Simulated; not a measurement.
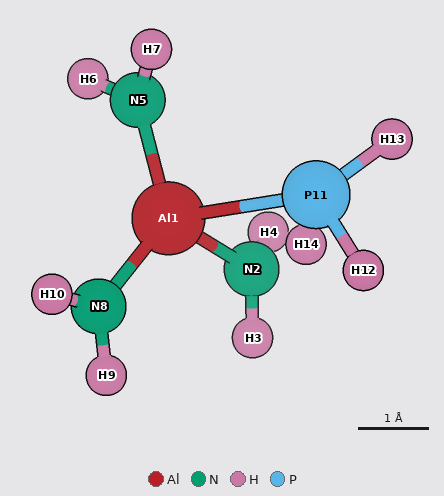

The input geometry (ball-and-stick view, seen on its broad side; atoms are numbered from 1 in the order of the input). Sticks mark near contacts.

## Molecular dynamics, with input and output: AlPN3H9 (part 1 of 3)

The run: molecular dynamics of AlPN3H9. Method and program: RKS BHLYP-D4/def2-SVP.

It belongs to a series of runs on one base structure; here: dynamics from the highest image of the converged band. Figures and captions count atoms from 1; the log counts them from 0 in places.

The input:
```yaml
crystal:
  periodic: [false, false, false]
  atoms:
    - { symbol: Al, position_ang: [-0.151343, 0.185097, 0.023127] }
    - { symbol: "N", position_ang: [-0.271813, -0.246768, 1.85153] }
    - { symbol: H, position_ang: [-1.037469, -0.787085, 2.231027] }
    - { symbol: H, position_ang: [0.571765, -0.454911, 2.368843] }
    - { symbol: "N", position_ang: [1.495118, 0.421939, -0.606762] }
    - { symbol: H, position_ang: [2.100255, -0.327787, -0.89965] }
    - { symbol: H, position_ang: [1.817612, 1.290412, -0.999818] }
    - { symbol: "N", position_ang: [-1.555834, -0.435504, -0.861233] }
    - { symbol: H, position_ang: [-2.378622, -0.851526, -0.458654] }
    - { symbol: H, position_ang: [-1.708014, -0.271054, -1.842641] }
    - { symbol: P, position_ang: [-0.627394, 2.588079, 0.837079] }
    - { symbol: H, position_ang: [-1.893198, 2.956434, 1.329618] }
    - { symbol: H, position_ang: [0.201628, 3.306197, 1.719952] }
    - { symbol: H, position_ang: [-0.521689, 1.143276, 1.76298] }
basis:
  gaussian: { orbitals: def2-SVP }
hamiltonian:
  xc: { name: BHLYP }
  dispersion: d4
md:
  timestep: 0.5
  n_steps: 200
  ensemble: nve
  temperature: 300.0
  initial_velocities: maxwell_boltzmann
  seed: 4430
```

Hardware: 4 threads of Arm Neoverse V2, 24 GiB of memory available, shared host.

Launched with:
```bash
dft run input.yaml --threads 4 --pin off --max-ram 5120MiB --backend cpu --events-out ev --progress --plain --runs-dir out
```

The program's output:
```
Engine: dft, aarch64-unknown-linux-gnu
Functional definition: BHLYP
  parameter a = 0.5
  exchange = (1 - a)*b88_x + a*exact_x
  correlation = lyp_c
1311 factors; integrals over basis functions are off by at most 4.4e-4 eV
mean field evaluation 1: about -20481.2188 eV, gradient 7.6e1 eV
mean field evaluation 2: about -20478.8089 eV, gradient 8.0e1 eV
mean field evaluation 4: about -20492.7035 eV, gradient 1.9e0 eV
mean field evaluation 8: about -20492.7545 eV, gradient 8.2e-2 eV
mean field evaluation 16: about -20492.7545 eV, gradient 2.1e-5 eV
mean field -20492.75454478 eV, -753.0948390328 hartree, gradient 2.1e-5 eV, S^2 0.000000; 0 other end points of the search recorded, 0 dependent functions left out
the calculation of the forces begins
reference -20492.75474302 eV, -753.0948463181 hartree; 29, 29 occupied and 94, 94 virtual orbitals, 1311 factors
md step     0: t =     0.00 fs  T =   300.0 K  F+E_penalty+E_count = -20493.15895617 eV  E_kin = 0.465336 eV  conserved = -20492.69362017 eV  (27 SCF iters)
these checks for a lower state are left out or cut short: starts, cluster_reference, orbital_swaps, neighbouring_geometries, increment
1311 factors; integrals over basis functions are off by at most 4.2e-4 eV
mean field -20492.74308714 eV, -753.0944179722 hartree, gradient 8.3e-6 eV, S^2 0.000000; 0 other end points of the search recorded, 0 dependent functions left out
the calculation of the forces begins
reference -20492.74328476 eV, -753.0944252345 hartree; 29, 29 occupied and 94, 94 virtual orbitals, 1311 factors
md step     1: t =     0.50 fs  T =   293.2 K  F+E_penalty+E_count = -20493.14824164 eV  E_kin = 0.454822 eV  conserved = -20492.69341936 eV  (31 SCF iters, 3 dispersion substeps)
[... from here on the SCF iterations and repeated set-up lines of each step are left out, up to the last step ...]
md step     2: t =     1.00 fs  T =   275.2 K  F+E_penalty+E_count = -20493.11976879 eV  E_kin = 0.426936 eV  conserved = -20492.69283304 eV  (31 SCF iters, 3 dispersion substeps)
md step     3: t =     1.50 fs  T =   251.8 K  F+E_penalty+E_count = -20493.08267331 eV  E_kin = 0.390553 eV  conserved = -20492.69212064 eV  (31 SCF iters, 3 dispersion substeps)
md step     4: t =     2.00 fs  T =   229.7 K  F+E_penalty+E_count = -20493.04795551 eV  E_kin = 0.356325 eV  conserved = -20492.69163101 eV  (30 SCF iters, 3 dispersion substeps)
md step     5: t =     2.50 fs  T =   213.8 K  F+E_penalty+E_count = -20493.02319794 eV  E_kin = 0.331614 eV  conserved = -20492.69158387 eV  (25 SCF iters, 3 dispersion substeps)
md step     6: t =     3.00 fs  T =   204.6 K  F+E_penalty+E_count = -20493.00924992 eV  E_kin = 0.317325 eV  conserved = -20492.69192541 eV  (31 SCF iters, 3 dispersion substeps)
md step     7: t =     3.50 fs  T =   199.0 K  F+E_penalty+E_count = -20493.00098646 eV  E_kin = 0.308599 eV  conserved = -20492.69238764 eV  (31 SCF iters, 3 dispersion substeps)
md step     8: t =     4.00 fs  T =   192.5 K  F+E_penalty+E_count = -20492.99130777 eV  E_kin = 0.298622 eV  conserved = -20492.69268555 eV  (31 SCF iters, 3 dispersion substeps)
md step     9: t =     4.50 fs  T =   182.3 K  F+E_penalty+E_count = -20492.97550015 eV  E_kin = 0.282822 eV  conserved = -20492.69267794 eV  (31 SCF iters, 3 dispersion substeps)
md step    10: t =     5.00 fs  T =   168.3 K  F+E_penalty+E_count = -20492.95350853 eV  E_kin = 0.261110 eV  conserved = -20492.69239847 eV  (31 SCF iters, 3 dispersion substeps)
md step    11: t =     5.50 fs  T =   153.1 K  F+E_penalty+E_count = -20492.92953285 eV  E_kin = 0.237541 eV  conserved = -20492.69199233 eV  (31 SCF iters, 3 dispersion substeps)
md step    12: t =     6.00 fs  T =   140.7 K  F+E_penalty+E_count = -20492.90982924 eV  E_kin = 0.218198 eV  conserved = -20492.69163133 eV  (25 SCF iters, 3 dispersion substeps)
md step    13: t =     6.50 fs  T =   134.5 K  F+E_penalty+E_count = -20492.90000474 eV  E_kin = 0.208551 eV  conserved = -20492.69145367 eV  (25 SCF iters, 3 dispersion substeps)
md step    14: t =     7.00 fs  T =   136.2 K  F+E_penalty+E_count = -20492.90280954 eV  E_kin = 0.211281 eV  conserved = -20492.69152877 eV  (25 SCF iters, 3 dispersion substeps)
md step    15: t =     7.50 fs  T =   145.2 K  F+E_penalty+E_count = -20492.91702971 eV  E_kin = 0.225190 eV  conserved = -20492.69184011 eV  (25 SCF iters, 3 dispersion substeps)
md step    16: t =     8.00 fs  T =   158.3 K  F+E_penalty+E_count = -20492.93777058 eV  E_kin = 0.245487 eV  conserved = -20492.69228342 eV  (31 SCF iters, 3 dispersion substeps)
md step    17: t =     8.50 fs  T =   171.1 K  F+E_penalty+E_count = -20492.95814677 eV  E_kin = 0.265461 eV  conserved = -20492.69268619 eV  (31 SCF iters, 3 dispersion substeps)
md step    18: t =     9.00 fs  T =   180.0 K  F+E_penalty+E_count = -20492.97201938 eV  E_kin = 0.279159 eV  conserved = -20492.69286073 eV  (28 SCF iters, 3 dispersion substeps)
md step    19: t =     9.50 fs  T =   183.2 K  F+E_penalty+E_count = -20492.97688726 eV  E_kin = 0.284192 eV  conserved = -20492.69269487 eV  (31 SCF iters, 3 dispersion substeps)
md step    20: t =    10.00 fs  T =   182.6 K  F+E_penalty+E_count = -20492.97552869 eV  E_kin = 0.283285 eV  conserved = -20492.69224321 eV  (31 SCF iters, 3 dispersion substeps)
md step    21: t =    10.50 fs  T =   182.6 K  F+E_penalty+E_count = -20492.97504916 eV  E_kin = 0.283302 eV  conserved = -20492.69174680 eV  (31 SCF iters, 3 dispersion substeps)
md step    22: t =    11.00 fs  T =   188.0 K  F+E_penalty+E_count = -20492.98314527 eV  E_kin = 0.291626 eV  conserved = -20492.69151964 eV  (30 SCF iters, 3 dispersion substeps)
md step    23: t =    11.50 fs  T =   200.9 K  F+E_penalty+E_count = -20493.00337341 eV  E_kin = 0.311631 eV  conserved = -20492.69174289 eV  (30 SCF iters, 3 dispersion substeps)
md step    24: t =    12.00 fs  T =   219.3 K  F+E_penalty+E_count = -20493.03245285 eV  E_kin = 0.340120 eV  conserved = -20492.69233311 eV  (30 SCF iters, 3 dispersion substeps)
md step    25: t =    12.50 fs  T =   237.6 K  F+E_penalty+E_count = -20493.06153252 eV  E_kin = 0.368533 eV  conserved = -20492.69299928 eV  (30 SCF iters, 3 dispersion substeps)
md step    26: t =    13.00 fs  T =   249.6 K  F+E_penalty+E_count = -20493.08058123 eV  E_kin = 0.387145 eV  conserved = -20492.69343575 eV  (29 SCF iters, 3 dispersion substeps)
md step    27: t =    13.50 fs  T =   251.2 K  F+E_penalty+E_count = -20493.08309648 eV  E_kin = 0.389619 eV  conserved = -20492.69347717 eV  (30 SCF iters, 3 dispersion substeps)
md step    28: t =    14.00 fs  T =   242.1 K  F+E_penalty+E_count = -20493.06873277 eV  E_kin = 0.375599 eV  conserved = -20492.69313391 eV  (29 SCF iters, 3 dispersion substeps)
md step    29: t =    14.50 fs  T =   226.1 K  F+E_penalty+E_count = -20493.04320422 eV  E_kin = 0.350666 eV  conserved = -20492.69253844 eV  (29 SCF iters, 3 dispersion substeps)
md step    30: t =    15.00 fs  T =   209.1 K  F+E_penalty+E_count = -20493.01620546 eV  E_kin = 0.324330 eV  conserved = -20492.69187512 eV  (29 SCF iters, 3 dispersion substeps)
md step    31: t =    15.50 fs  T =   198.0 K  F+E_penalty+E_count = -20492.99843630 eV  E_kin = 0.307103 eV  conserved = -20492.69133316 eV  (29 SCF iters, 3 dispersion substeps)
md step    32: t =    16.00 fs  T =   198.2 K  F+E_penalty+E_count = -20492.99854481 eV  E_kin = 0.307470 eV  conserved = -20492.69107496 eV  (30 SCF iters, 3 dispersion substeps)
md step    33: t =    16.50 fs  T =   212.4 K  F+E_penalty+E_count = -20493.02058018 eV  E_kin = 0.329385 eV  conserved = -20492.69119482 eV  (25 SCF iters, 3 dispersion substeps)
md step    34: t =    17.00 fs  T =   239.1 K  F+E_penalty+E_count = -20493.06261481 eV  E_kin = 0.370944 eV  conserved = -20492.69167065 eV  (30 SCF iters, 3 dispersion substeps)
md step    35: t =    17.50 fs  T =   273.9 K  F+E_penalty+E_count = -20493.11724261 eV  E_kin = 0.424906 eV  conserved = -20492.69233654 eV  (31 SCF iters, 3 dispersion substeps)
md step    36: t =    18.00 fs  T =   310.3 K  F+E_penalty+E_count = -20493.17424871 eV  E_kin = 0.481322 eV  conserved = -20492.69292719 eV  (29 SCF iters, 3 dispersion substeps)
md step    37: t =    18.50 fs  T =   342.6 K  F+E_penalty+E_count = -20493.22468031 eV  E_kin = 0.531477 eV  conserved = -20492.69320323 eV  (27 SCF iters, 3 dispersion substeps)
md step    38: t =    19.00 fs  T =   368.3 K  F+E_penalty+E_count = -20493.26439776 eV  E_kin = 0.571298 eV  conserved = -20492.69309970 eV  (30 SCF iters, 3 dispersion substeps)
md step    39: t =    19.50 fs  T =   388.2 K  F+E_penalty+E_count = -20493.29495081 eV  E_kin = 0.602168 eV  conserved = -20492.69278314 eV  (29 SCF iters, 3 dispersion substeps)
md step    40: t =    20.00 fs  T =   405.2 K  F+E_penalty+E_count = -20493.32101934 eV  E_kin = 0.628475 eV  conserved = -20492.69254429 eV  (29 SCF iters, 3 dispersion substeps)
md step    41: t =    20.50 fs  T =   421.3 K  F+E_penalty+E_count = -20493.34608084 eV  E_kin = 0.653500 eV  conserved = -20492.69258034 eV  (30 SCF iters, 3 dispersion substeps)
md step    42: t =    21.00 fs  T =   436.2 K  F+E_penalty+E_count = -20493.36950213 eV  E_kin = 0.676655 eV  conserved = -20492.69284673 eV  (29 SCF iters, 3 dispersion substeps)
md step    43: t =    21.50 fs  T =   447.5 K  F+E_penalty+E_count = -20493.38720247 eV  E_kin = 0.694093 eV  conserved = -20492.69310927 eV  (31 SCF iters, 3 dispersion substeps)
md step    44: t =    22.00 fs  T =   452.6 K  F+E_penalty+E_count = -20493.39514490 eV  E_kin = 0.702011 eV  conserved = -20492.69313346 eV  (30 SCF iters, 3 dispersion substeps)
md step    45: t =    22.50 fs  T =   451.3 K  F+E_penalty+E_count = -20493.39290029 eV  E_kin = 0.700064 eV  conserved = -20492.69283667 eV  (31 SCF iters, 3 dispersion substeps)
md step    46: t =    23.00 fs  T =   446.6 K  F+E_penalty+E_count = -20493.38498047 eV  E_kin = 0.692671 eV  conserved = -20492.69230990 eV  (30 SCF iters, 3 dispersion substeps)
md step    47: t =    23.50 fs  T =   443.4 K  F+E_penalty+E_count = -20493.37951612 eV  E_kin = 0.687774 eV  conserved = -20492.69174241 eV  (30 SCF iters, 3 dispersion substeps)
md step    48: t =    24.00 fs  T =   447.4 K  F+E_penalty+E_count = -20493.38533154 eV  E_kin = 0.693998 eV  conserved = -20492.69133342 eV  (30 SCF iters, 3 dispersion substeps)
md step    49: t =    24.50 fs  T =   462.6 K  F+E_penalty+E_count = -20493.40880383 eV  E_kin = 0.717577 eV  conserved = -20492.69122698 eV  (30 SCF iters, 3 dispersion substeps)
md step    50: t =    25.00 fs  T =   490.0 K  F+E_penalty+E_count = -20493.45155437 eV  E_kin = 0.760073 eV  conserved = -20492.69148099 eV  (30 SCF iters, 3 dispersion substeps)
md step    51: t =    25.50 fs  T =   527.0 K  F+E_penalty+E_count = -20493.50953650 eV  E_kin = 0.817484 eV  conserved = -20492.69205228 eV  (30 SCF iters, 3 dispersion substeps)
md step    52: t =    26.00 fs  T =   568.0 K  F+E_penalty+E_count = -20493.57375981 eV  E_kin = 0.880962 eV  conserved = -20492.69279763 eV  (30 SCF iters, 3 dispersion substeps)
md step    53: t =    26.50 fs  T =   605.4 K  F+E_penalty+E_count = -20493.63262003 eV  E_kin = 0.939125 eV  conserved = -20492.69349463 eV  (30 SCF iters, 3 dispersion substeps)
md step    54: t =    27.00 fs  T =   632.8 K  F+E_penalty+E_count = -20493.67544635 eV  E_kin = 0.981550 eV  conserved = -20492.69389627 eV  (29 SCF iters, 3 dispersion substeps)
md step    55: t =    27.50 fs  T =   646.3 K  F+E_penalty+E_count = -20493.69633596 eV  E_kin = 1.002510 eV  conserved = -20492.69382607 eV  (30 SCF iters, 3 dispersion substeps)
md step    56: t =    28.00 fs  T =   646.9 K  F+E_penalty+E_count = -20493.69677662 eV  E_kin = 1.003493 eV  conserved = -20492.69328393 eV  (27 SCF iters, 3 dispersion substeps)
md step    57: t =    28.50 fs  T =   640.2 K  F+E_penalty+E_count = -20493.68548136 eV  E_kin = 0.992989 eV  conserved = -20492.69249248 eV  (30 SCF iters, 3 dispersion substeps)
md step    58: t =    29.00 fs  T =   633.8 K  F+E_penalty+E_count = -20493.67485577 eV  E_kin = 0.983045 eV  conserved = -20492.69181121 eV  (29 SCF iters, 3 dispersion substeps)
md step    59: t =    29.50 fs  T =   634.3 K  F+E_penalty+E_count = -20493.67548446 eV  E_kin = 0.983943 eV  conserved = -20492.69154121 eV  (29 SCF iters, 3 dispersion substeps)
md step    60: t =    30.00 fs  T =   644.6 K  F+E_penalty+E_count = -20493.69156793 eV  E_kin = 0.999809 eV  conserved = -20492.69175901 eV  (29 SCF iters, 3 dispersion substeps)
md step    61: t =    30.50 fs  T =   662.4 K  F+E_penalty+E_count = -20493.71976849 eV  E_kin = 1.027464 eV  conserved = -20492.69230459 eV  (29 SCF iters, 3 dispersion substeps)
md step    62: t =    31.00 fs  T =   682.6 K  F+E_penalty+E_count = -20493.75165914 eV  E_kin = 1.058754 eV  conserved = -20492.69290474 eV  (30 SCF iters, 3 dispersion substeps)
md step    63: t =    31.50 fs  T =   699.2 K  F+E_penalty+E_count = -20493.77793409 eV  E_kin = 1.084614 eV  conserved = -20492.69331975 eV  (29 SCF iters, 3 dispersion substeps)
md step    64: t =    32.00 fs  T =   708.3 K  F+E_penalty+E_count = -20493.79213199 eV  E_kin = 1.098699 eV  conserved = -20492.69343274 eV  (30 SCF iters, 3 dispersion substeps)
md step    65: t =    32.50 fs  T =   708.7 K  F+E_penalty+E_count = -20493.79246804 eV  E_kin = 1.099202 eV  conserved = -20492.69326581 eV  (30 SCF iters, 3 dispersion substeps)
md step    66: t =    33.00 fs  T =   701.8 K  F+E_penalty+E_count = -20493.78149449 eV  E_kin = 1.088551 eV  conserved = -20492.69294322 eV  (30 SCF iters, 3 dispersion substeps)
md step    67: t =    33.50 fs  T =   690.8 K  F+E_penalty+E_count = -20493.76416672 eV  E_kin = 1.071540 eV  conserved = -20492.69262663 eV  (30 SCF iters, 3 dispersion substeps)
md step    68: t =    34.00 fs  T =   678.8 K  F+E_penalty+E_count = -20493.74534545 eV  E_kin = 1.052901 eV  conserved = -20492.69244471 eV  (30 SCF iters, 3 dispersion substeps)
md step    69: t =    34.50 fs  T =   667.5 K  F+E_penalty+E_count = -20493.72782054 eV  E_kin = 1.035377 eV  conserved = -20492.69244378 eV  (30 SCF iters, 3 dispersion substeps)
md step    70: t =    35.00 fs  T =   657.0 K  F+E_penalty+E_count = -20493.71164156 eV  E_kin = 1.019075 eV  conserved = -20492.69256670 eV  (30 SCF iters, 3 dispersion substeps)
md step    71: t =    35.50 fs  T =   646.2 K  F+E_penalty+E_count = -20493.69505364 eV  E_kin = 1.002382 eV  conserved = -20492.69267184 eV  (29 SCF iters, 3 dispersion substeps)
md step    72: t =    36.00 fs  T =   634.5 K  F+E_penalty+E_count = -20493.67670999 eV  E_kin = 0.984115 eV  conserved = -20492.69259478 eV  (29 SCF iters, 3 dispersion substeps)
md step    73: t =    36.50 fs  T =   622.7 K  F+E_penalty+E_count = -20493.65816163 eV  E_kin = 0.965918 eV  conserved = -20492.69224382 eV  (30 SCF iters, 3 dispersion substeps)
md step    74: t =    37.00 fs  T =   614.7 K  F+E_penalty+E_count = -20493.64512978 eV  E_kin = 0.953434 eV  conserved = -20492.69169625 eV  (29 SCF iters, 3 dispersion substeps)
md step    75: t =    37.50 fs  T =   615.7 K  F+E_penalty+E_count = -20493.64619177 eV  E_kin = 0.954986 eV  conserved = -20492.69120606 eV  (27 SCF iters, 3 dispersion substeps)
md step    76: t =    38.00 fs  T =   630.3 K  F+E_penalty+E_count = -20493.66880593 eV  E_kin = 0.977718 eV  conserved = -20492.69108810 eV  (29 SCF iters, 3 dispersion substeps)
md step    77: t =    38.50 fs  T =   659.6 K  F+E_penalty+E_count = -20493.71457746 eV  E_kin = 1.023076 eV  conserved = -20492.69150190 eV  (30 SCF iters, 3 dispersion substeps)
md step    78: t =    39.00 fs  T =   699.2 K  F+E_penalty+E_count = -20493.77691431 eV  E_kin = 1.084595 eV  conserved = -20492.69231943 eV  (29 SCF iters, 3 dispersion substeps)
md step    79: t =    39.50 fs  T =   741.3 K  F+E_penalty+E_count = -20493.84298540 eV  E_kin = 1.149787 eV  conserved = -20492.69319889 eV  (30 SCF iters, 3 dispersion substeps)
md step    80: t =    40.00 fs  T =   776.9 K  F+E_penalty+E_count = -20493.89890755 eV  E_kin = 1.205111 eV  conserved = -20492.69379622 eV  (30 SCF iters, 3 dispersion substeps)
md step    81: t =    40.50 fs  T =   800.1 K  F+E_penalty+E_count = -20493.93503559 eV  E_kin = 1.241099 eV  conserved = -20492.69393664 eV  (30 SCF iters, 3 dispersion substeps)
md step    82: t =    41.00 fs  T =   809.2 K  F+E_penalty+E_count = -20493.94875030 eV  E_kin = 1.255106 eV  conserved = -20492.69364421 eV  (29 SCF iters, 3 dispersion substeps)
md step    83: t =    41.50 fs  T =   806.6 K  F+E_penalty+E_count = -20493.94417069 eV  E_kin = 1.251094 eV  conserved = -20492.69307643 eV  (30 SCF iters, 3 dispersion substeps)
md step    84: t =    42.00 fs  T =   797.7 K  F+E_penalty+E_count = -20493.92973879 eV  E_kin = 1.237305 eV  conserved = -20492.69243425 eV  (30 SCF iters, 3 dispersion substeps)
md step    85: t =    42.50 fs  T =   788.5 K  F+E_penalty+E_count = -20493.91500265 eV  E_kin = 1.223085 eV  conserved = -20492.69191814 eV  (30 SCF iters, 3 dispersion substeps)
```
